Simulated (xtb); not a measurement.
**BI3 (boron triiodide) at GFN2-xTB**

What is the vertical ionisation energy of BI3 (boron triiodide) at GFN2-xTB? 

The results are computed with xtb 6.7.1.

2 further runs of the same task are left out: 2 set aside as unsound or not needed.

### 1 Starting point

The species is BI3 (4 atoms), meant as a singlet with charge 0. As SMILES, `IB(I)I`. The coordinates come from a PBE0-D4/def2-TZVP relaxation.

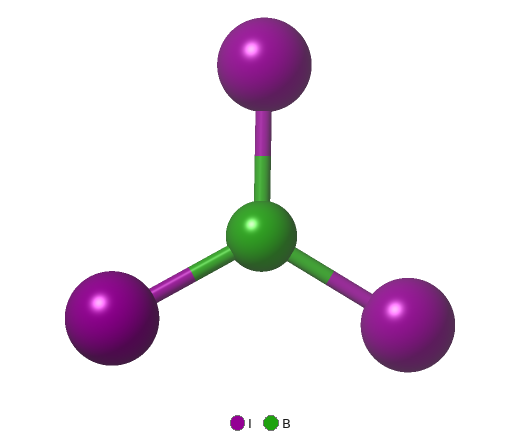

Viewed from a chosen angle; iodine purple, boron green.

### 2 Energy and forces at GFN2-xTB

mol.coord

```
$coord
     -2.472706634073     -0.557847151990      3.053041526945  i
      0.026267193132     -0.028534864482     -0.009637603236  b
      3.546637990698     -1.901631399211     -0.057258701576  i
     -0.994940804615      2.374062930367     -3.024506662464  i
$end
```

The run is started by

```
$ xtb mol.coord -u 0 --json --grad --gfn 2 > out.txt 2> xtb.err
```

Standard output:

```text
* xtb version 6.7.1
[...]
          :  # basis functions                  34          :
[...]
          :  # electrons                        24          :
[...]
          :  Hamiltonian                  GFN2-xTB          :
[...]
          :  net charge                          0          :
          :  unpaired electrons                  0          :
[...]
   *** convergence criteria satisfied after 14 iterations ***
[...]
         ::                     SUMMARY                     ::
         :::::::::::::::::::::::::::::::::::::::::::::::::::::
         :: total energy             -12.750648089706 Eh    ::
         :: gradient norm              0.001635642476 Eh/a0 ::
         :: HOMO-LUMO gap              3.414093498265 eV    ::
         ::.................................................::
         :: SCC energy               -12.778490174202 Eh    ::
         :: -> isotropic ES            0.031738850973 Eh    ::
         :: -> anisotropic ES          0.005711458293 Eh    ::
         :: -> anisotropic XC         -0.009643861897 Eh    ::
         :: -> dispersion             -0.005059795414 Eh    ::
         :: repulsion energy           0.027842084496 Eh    ::
         :: add. restraining           0.000000000000 Eh    ::
         :: total charge               0.000000000000 e     ::
         :::::::::::::::::::::::::::::::::::::::::::::::::::::
[...]
        12        2.0000           -0.4410347             -12.0012 (HOMO)
        13                         -0.3155691              -8.5871 (LUMO)
[...]
     #   Z          covCN         q      C6AA      α(0)
     1  53 i        1.558    -0.120   380.845    33.688
     2   5 b        2.664     0.360    16.407     6.817
     3  53 i        1.558    -0.120   380.843    33.688
     4  53 i        1.558    -0.120   380.845    33.688
[...]
     #   Z sym  total        # sym  WBO       # sym  WBO       # sym  WBO
 ---------------------------------------------------------------------------
     1  53 i    1.230 --     2 b    1.158
     2   5 b    3.474 --     3 i    1.158     4 i    1.158     1 i    1.158
     3  53 i    1.230 --     2 b    1.158
     4  53 i    1.230 --     2 b    1.158
 ---------------------------------------------------------------------------
[...]
molecular dipole:
                 x           y           z       tot (Debye)
 q only:        0.000      -0.000      -0.000
   full:       -0.000      -0.000      -0.000       0.000
molecular quadrupole (traceless):
[...]
          | TOTAL ENERGY              -12.750648089706 Eh   |
          | GRADIENT NORM               0.001635642476 Eh/α |
          | HOMO-LUMO GAP               3.414093498265 eV   |
           -------------------------------------------------
[...]
```

Standard error:

```text
normal termination of xtb
```

Wall time 0.047 s (1 thread of Intel Xeon Platinum 8259CL at 2.50GHz (Skylake/Cascade Lake), shared host).

### 3 The doublet cation: a single-point energy at GFN2-xTB

geom.xyz

```xyz
4

I     -1.30850000    -0.29520000     1.61560000
B      0.01390000    -0.01510000    -0.00510000
I      1.87680000    -1.00630000    -0.03030000
I     -0.52650000     1.25630000    -1.60050000
```

The run is started by

```
$ xtb geom.xyz --sp -c 1 -u 1 | tee xtb.out
```

Standard output, cut to the lines that bear on the results:

```text
* xtb version 6.7.1
[...]
          :  # basis functions                  34          :
[...]
          :  # electrons                        23          :
[...]
          :  Hamiltonian                  GFN2-xTB          :
[...]
          :  net charge                          1          :
          :  unpaired electrons                  1          :
[...]
   *** convergence criteria satisfied after 18 iterations ***
[...]
         ::                     SUMMARY                     ::
         :::::::::::::::::::::::::::::::::::::::::::::::::::::
         :: total energy             -12.205777445830 Eh    ::
         :: gradient norm              0.000677028614 Eh/a0 ::
         :: HOMO-LUMO gap              3.389488269749 eV    ::
         ::.................................................::
         :: SCC energy               -12.233619530327 Eh    ::
         :: -> isotropic ES            0.133933884053 Eh    ::
         :: -> anisotropic ES          0.008030007899 Eh    ::
         :: -> anisotropic XC         -0.003342767143 Eh    ::
         :: -> dispersion             -0.004782986180 Eh    ::
         :: repulsion energy           0.027842084497 Eh    ::
         :: add. restraining           0.000000000000 Eh    ::
         :: total charge               1.000000000038 e     ::
         :::::::::::::::::::::::::::::::::::::::::::::::::::::
[...]
        12        1.0536           -0.6512835             -17.7223 (HOMO)
        13                         -0.5267221             -14.3328 (LUMO)
[...]
molecular dipole:
                 x           y           z       tot (Debye)
 q only:        0.026      -0.029      -0.010
   full:        0.026      -0.028      -0.010       0.101
molecular quadrupole (traceless):
[...]
          | TOTAL ENERGY              -12.205777445830 Eh   |
          | GRADIENT NORM               0.000677028614 Eh/α |
          | HOMO-LUMO GAP               3.389488269749 eV   |
           -------------------------------------------------
[...]
```

Standard error:

```text
normal termination of xtb
```

It took 0.046 s on 1 thread of Intel Xeon Platinum 8259CL at 2.50GHz (Skylake/Cascade Lake), shared host.

### 4 Results

Level: GFN2-xTB.

| quantity | value |
| --- | --- |
| singlet BI3: total energy | -12.75065 Eh |
| singlet BI3: dipole moment | 0.00 D |
| singlet BI3: HOMO energy | -12.00 eV |
| singlet BI3: LUMO energy | -8.59 eV |
| singlet BI3: HOMO–LUMO gap | 3.41 eV |
| singlet BI3: dispersion energy | -13.28 kJ/mol |
| singlet BI3: largest force on an atom | 0.049 eV/Å |
| singlet BI3: mean polarisability (D4 model) | 107.9 bohr³ |
| doublet cation: total energy | -12.20578 Eh |
| doublet cation: HOMO energy (partly filled) | -17.72 eV |
| doublet cation: LUMO energy | -14.33 eV |
| doublet cation: dispersion energy | -12.56 kJ/mol |
| doublet cation: mean polarisability (D4 model) | 104.6 bohr³ |
| vertical ionisation energy (to the doublet cation) | 14.827 eV |

The vertical ionisation energy comes to 14.83 eV (342 kcal/mol). No empirical shift is applied, and without it xTB methods put this difference several eV too high. Mulliken charges (doublet cation) run from +0.22 on I1 to +0.34 on B2.
